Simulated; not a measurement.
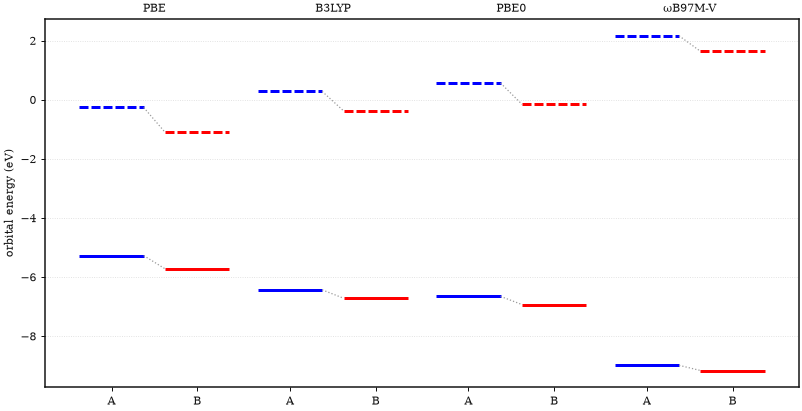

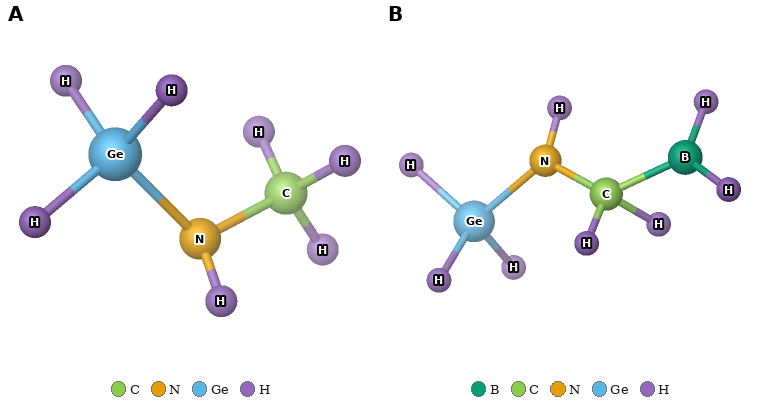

One change: A, CH₇GeN (SMILES C[NH][GeH3]), becomes B, CH₈BGeN (SMILES BC[NH][GeH3]). H on C is replaced by BH₂. HOMO (solid) and LUMO (dashed) computed in def2-TZVPP at PBE0-D4/def2-TZVP geometries, both minima by their frequencies, gas phase. Empty levels above zero depend strongly on the basis.

What does the change do to HOMO and LUMO?

PBE: the HOMO falls by 0.45 eV, the LUMO falls by 0.84 eV, and the separation goes from 5.01 to 4.62 eV. B3LYP: the HOMO falls by 0.28 eV, the LUMO falls by 0.66 eV, and the separation goes from 6.71 to 6.34 eV. PBE0: the HOMO falls by 0.28 eV, the LUMO falls by 0.72 eV, and the separation goes from 7.22 to 6.77 eV. ωB97M-V: the HOMO falls by 0.18 eV, the LUMO falls by 0.52 eV, and the separation goes from 11.15 to 10.80 eV.

Do the functionals agree on the effect?

They agree on the direction for both levels; the HOMO shift lies between −0.45 and −0.18 eV and the LUMO shift between −0.84 and −0.52 eV, while the separations themselves differ by up to 6.2 eV between functionals.

Note: one conformer of each flexible molecule.
